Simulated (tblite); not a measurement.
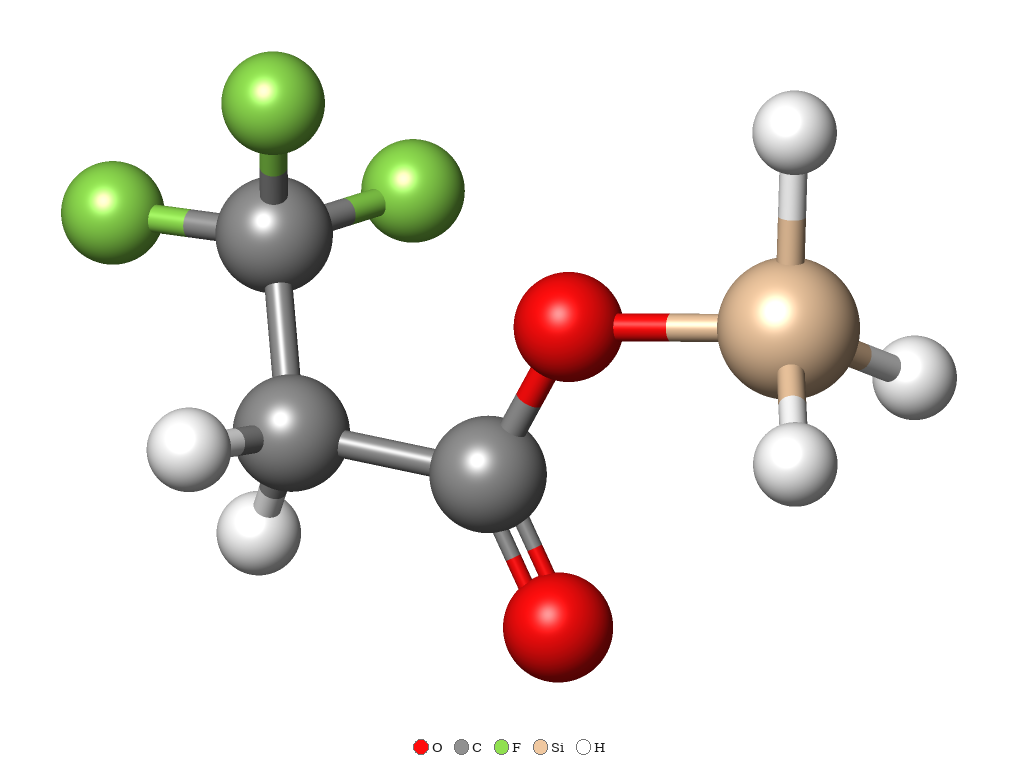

Figure made from data computed with tblite.

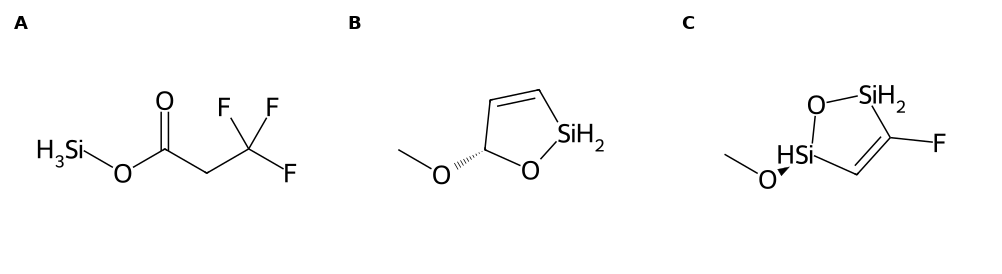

Question: The first picture shows one of the molecules drawn in the second. Which?

Answer: A, `O=C(CC(F)(F)F)O[SiH3]`.

Time and hardware: 3 timed runs behind this (inputs of 14 to 15 atoms) took 0.34 to 0.6 s of wall time each, on one thread of Arm Neoverse V1 or Arm Neoverse V2. The hosts were shared with other jobs.
